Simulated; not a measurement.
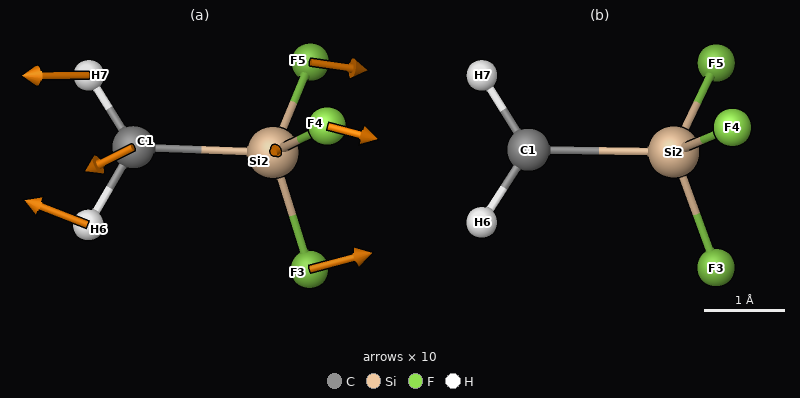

The structure of CH$_{2}$F$_{3}$Si (multiplicity 2) (coarse preliminary run) before (left) and after (right) a relaxation, at one scale. The orange arrows give the displacements, magnified 10 times.

A ball-and-stick model, seen face on.

The start comes from a force field.

These are results of UKS PBE-D4/def2-SVP, not measurements.

The input:
```yaml
crystal:
  periodic: [false, false, false]
  atoms:
    - {symbol: C, position_ang: [-0.653600, 0.348900, 0.759600]}
    - {symbol: Si, position_ang: [0.428600, -0.264600, -0.480200]}
    - {symbol: F, position_ang: [-0.055100, 0.243700, -1.941000]}
    - {symbol: F, position_ang: [0.470800, -1.848400, -0.425200]}
    - {symbol: F, position_ang: [1.909400, 0.256200, -0.172300]}
    - {symbol: H, position_ang: [-1.727900, 0.593500, 0.467800]}
    - {symbol: H, position_ang: [-0.310900, 0.602700, 1.745700]}
basis:
  gaussian: {orbitals: def2-SVP}
magnetization: {spin_polarized: true, initial_magnetization: 1}
hamiltonian: {xc: pbe, dispersion: d4}
relax: {f_tol: 0.03, max_steps: 200}
```

Question: Describe what moved and what it gained.

Answer: After 4 accepted moves (5 points after the start) the energy has fallen by 4.29 kcal/mol. Largest force component: 2.5 eV/Å at the start, 0.0036 eV/Å at the end. The line search rejected the trial step at point 4 of the run, counted from 0. The largest move after the best rigid fit is that of H7, 0.098 Å. By element the largest moves are H 0.098 Å, F 0.087 Å, C 0.077 Å, Si 0.017 Å. Near-neighbour distances that change, for instance: C1–Si2 1.756 → 1.827 Å, C1–H6 1.140 → 1.102 Å, Si2–F4 1.585 → 1.620 Å, C1–H7 1.074 → 1.102 Å. Bond angles that change, for instance: F3–Si2–F4 110.6° → 106.7°, Si2–C1–H6 118.4° → 122.0°, H6–C1–H7 119.0° → 115.8°. The run took about 40 core-seconds on a shared host.
